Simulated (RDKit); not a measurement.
**C2H2Cl3N (SMILES [H]/N=C/C(Cl)(Cl)Cl) at 3 levels**

Wanted: a comparison of 3 runs (MMFF94, UFF, extended Hückel) of C2H2Cl3N. 

The results are computed with RDKit 2026.09.1.

1 further run of the same task is left out (set aside as unsound or not needed).

### 1 The molecule

The species is C2H2Cl3N (8 atoms), meant as a singlet with charge 0. As SMILES, `[H]/N=C/C(Cl)(Cl)Cl`. The shape is that of a GFN2-xTB optimisation.

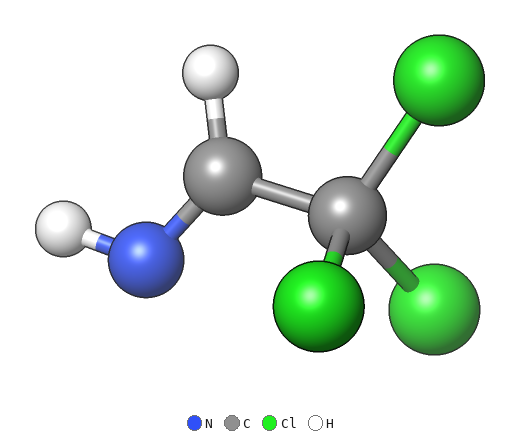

Viewed from a chosen angle; nitrogen blue, carbon grey, chlorine green, hydrogen white.

### 2 The energy at MMFF94 (run 1)

Contents of mol.sdf:

```

     RDKit          3D

  8  7  0  0  0  0  0  0  0  0999 V2000
   -0.5444   -1.3309    0.6327 N   0  0  0  0  0  0  0  0  0  0  0  0
    0.2763   -0.6021    0.0395 C   0  0  0  0  0  0  0  0  0  0  0  0
   -0.0712    0.8442   -0.2041 C   0  0  0  0  0  0  0  0  0  0  0  0
   -1.5508    0.9464   -1.1859 Cl  0  0  0  0  0  0  0  0  0  0  0  0
    1.2442    1.6663   -1.0620 Cl  0  0  0  0  0  0  0  0  0  0  0  0
   -0.3485    1.6638    1.3472 Cl  0  0  0  0  0  0  0  0  0  0  0  0
   -0.2677   -2.2979    0.7756 H   0  0  0  0  0  0  0  0  0  0  0  0
    1.2621   -0.8898   -0.3430 H   0  0  0  0  0  0  0  0  0  0  0  0
  2  1  2  0
  3  2  1  0
  4  3  1  0
  5  3  1  0
  6  3  1  0
  7  1  1  0
  8  2  1  0
M  END
$$$$
```

Contents of run.py:

```python
# MMFF94 energy with RDKit
import json
import numpy as np
from rdkit import Chem
from rdkit.Chem import AllChem

m = Chem.MolFromMolFile("mol.sdf", removeHs=False)
symbols = [a.GetSymbol() for a in m.GetAtoms()]
start = m.GetConformer().GetPositions().copy()

props = AllChem.MMFFGetMoleculeProperties(m, mmffVariant="MMFF94")
ff = AllChem.MMFFGetMoleculeForceField(m, props)
e = ff.CalcEnergy()
g = np.array(ff.CalcGrad()).reshape(-1, 3)
print(f"MMFF94 energy {e:.5f} kcal/mol, gradient norm {np.linalg.norm(g):.4f} kcal/mol/angstrom")
print("atom  type  charge   gradient")
for i, a in enumerate(symbols):
    print(f"{a:<2}{i + 1:<3} {props.GetMMFFAtomType(i):4d} {props.GetMMFFPartialCharge(i):8.4f}  " + " ".join(f"{c:9.4f}" for c in g[i]))
names = ["Bond", "Angle", "StretchBend", "Oop", "Torsion", "VdW", "Ele"]
terms = []
for name in names:
    for other in names:
        getattr(props, f"SetMMFF{other}Term")(other == name)
    terms.append(AllChem.MMFFGetMoleculeForceField(m, props).CalcEnergy())
    print(f"{name:<12} {terms[-1]:11.5f} kcal/mol")
json.dump(dict(symbols=symbols, start=start.tolist(), energy=e, gradient=g.tolist(), charges_other=[props.GetMMFFPartialCharge(i) for i in range(len(symbols))], atom_types=[str(props.GetMMFFAtomType(i)) for i in range(len(symbols))], energy_term_names=names, energy_terms=terms), open("results.json", "w"))
```

Launch:

```bash
$ python run.py
```

The program printed:

```text
MMFF94 energy 64.32497 kcal/mol, gradient norm 105.1188 kcal/mol/angstrom
atom  type  charge   gradient
N 1      9  -0.8500    42.1747   48.8856  -33.5987
C 2      3   0.3290   -30.5105  -54.8252   29.5253
C 3      1   0.9310     6.4498  -19.1920    3.2594
Cl4     12  -0.2900     1.2883    1.2834    4.0499
Cl5     12  -0.2900    -5.0378    1.8638    1.8764
Cl6     12  -0.2900    -2.2595   -1.1801   -4.3711
H 7     27   0.4000    -9.2606    5.8960    2.6965
H 8      5   0.0600    -2.8443   17.2684   -3.4376
Bond             1.55047 kcal/mol
Angle            3.26992 kcal/mol
StretchBend     -0.84542 kcal/mol
Oop              0.00008 kcal/mol
Torsion          2.99721 kcal/mol
VdW              3.68662 kcal/mol
Ele             53.66609 kcal/mol
```

Wall time 0.16 s (1 thread of Arm Neoverse V2, shared host).

### 3 A single-point energy at UFF (run 2)

mol.sdf is that of step 2.

Contents of run.py:

```python
# UFF energy with RDKit
import json
import numpy as np
from rdkit import Chem
from rdkit.Chem import AllChem

mol = Chem.MolFromMolFile("mol.sdf", removeHs=False)
symbols = [a.GetSymbol() for a in mol.GetAtoms()]
start = mol.GetConformer().GetPositions().copy()

ff = AllChem.UFFGetMoleculeForceField(mol)
e = ff.CalcEnergy()
g = np.array(ff.CalcGrad()).reshape(-1, 3)
print(f"UFF energy {e:.5f} kcal/mol, gradient norm {np.linalg.norm(g):.4f} kcal/mol/angstrom")
json.dump(dict(symbols=symbols, start=start.tolist(), energy=e, gradient=g.tolist()), open("results.json", "w"))
```

Launch:

```bash
$ python run.py
```

The program printed:

```text
UFF energy 5.40165 kcal/mol, gradient norm 120.7433 kcal/mol/angstrom
```

It took 0.16 s on 1 thread of Arm Neoverse V2, shared host.

### 4 The charge distribution at extended Hückel (run 3)

Contents of mol.xyz:

```xyz
8

N     -0.544350    -1.330940     0.632730
C      0.276310    -0.602120     0.039480
C     -0.071200     0.844170    -0.204060
Cl    -1.550830     0.946430    -1.185900
Cl     1.244150     1.666290    -1.062030
Cl    -0.348490     1.663850     1.347180
H     -0.267710    -2.297890     0.775560
H      1.262130    -0.889800    -0.342960
```

Contents of job.py:

```python
# eht eht with RDKit
import json
import numpy as np
from rdkit import Chem
from rdkit.Chem import AllChem
from rdkit.Chem import rdDetermineBonds
from rdkit.Chem import rdEHTTools

mol = Chem.MolFromXYZFile("mol.xyz")
symbols = [a.GetSymbol() for a in mol.GetAtoms()]
start = mol.GetConformer().GetPositions().copy()

ok, res = rdEHTTools.RunMol(mol, keepOverlapAndHamiltonianMatrices=True)
if not ok:
    raise RuntimeError("the extended Hueckel run failed")
eps = np.array(res.GetOrbitalEnergies())
nel = res.numElectrons
homo = (nel + 1) // 2 - 1
print(f"{res.numOrbitals} orbitals, {nel} valence electrons, sum of one-electron energies {res.totalEnergy:.4f} eV")
for i in range(max(0, homo - 5), min(len(eps), homo + 6)):
    print(f"{i + 1:4d} {eps[i]:10.4f} eV", "(HOMO)" if i == homo else "(LUMO)" if i == homo + 1 else "")
q = np.array(res.GetAtomicCharges())
print("Mulliken charges:", " ".join(f"{a}{i + 1}={c:+.3f}" for i, (a, c) in enumerate(zip(symbols, q))))
op = res.GetReducedOverlapPopulationMatrix()
pairs = [(k, i, op[i * (i + 1) // 2 + k]) for i in range(len(symbols)) for k in range(i) if abs(op[i * (i + 1) // 2 + k]) > 0.1]
print("reduced overlap populations above 0.1")
for k, i, p in pairs:
    print(f"  {symbols[k]}{k + 1}-{symbols[i]}{i + 1} {p:7.3f}")
json.dump(dict(symbols=symbols, start=start.tolist(), energy=res.totalEnergy * 23.060548, homo=eps[homo], lumo=eps[homo + 1] if homo + 1 < len(eps) else None, orbital_energies=eps.round(4).tolist(), charges_mulliken=q.tolist(), bond_orders=[[k + 1, i + 1, round(p, 4)] for k, i, p in pairs], nel=nel), open("results.json", "w"))
```

Launch:

```bash
$ python job.py
```

The program printed:

```text
26 orbitals, 36 valence electrons, sum of one-electron energies -646.3899 eV
  13   -13.6893 eV
  14   -13.3453 eV
  15   -12.7374 eV
  16   -12.7237 eV
  17   -12.5425 eV
  18   -12.3801 eV (HOMO)
  19    -8.5996 eV (LUMO)
  20     3.0945 eV
  21     3.9947 eV
  22     4.6473 eV
  23     8.2446 eV
Mulliken charges: N1=-0.916 C2=+0.567 C3=+0.745 Cl4=-0.210 Cl5=-0.237 Cl6=-0.209 H7=+0.252 H8=+0.009
reduced overlap populations above 0.1
  N1-C2   1.180
  C2-C3   0.818
  C3-Cl4   0.627
  C2-Cl5  -0.104
  C3-Cl5   0.641
  Cl4-Cl5  -0.145
  C3-Cl6   0.629
  Cl4-Cl6  -0.141
  Cl5-Cl6  -0.146
  N1-H7   0.711
  C2-H8   0.783
```

Wall time 0.16 s (1 thread of Arm Neoverse V2, shared host).

Atomic charges (e):

```
atom  Mulliken
  N1    -0.916
  C2    +0.567
  C3    +0.745
 Cl4    -0.210
 Cl5    -0.237
 Cl6    -0.209
  H7    +0.252
  H8    +0.009
```

### 5 The series

```csv
run,level,task,energy (Eh),largest force (eV/Å),wall time
1,MMFF94,energy,0.102508,3.156,0.16 s
2,UFF,energy,0.008608,4.461,0.16 s
3,extended Hückel,properties,-23.754391,–,0.16 s
```

### 6 What came out

```
                      quantity         value
run 3: sum of orbital energies  -23.75439 Eh
            run 3: HOMO energy     -12.38 eV
            run 3: LUMO energy      -8.60 eV
          run 3: HOMO–LUMO gap       3.78 eV
```

**Reading.** Force-field and semi-empirical energies have zeros of their own, so their totals don't compare. All runs together took 0.48 s, the longest 0.16 s.
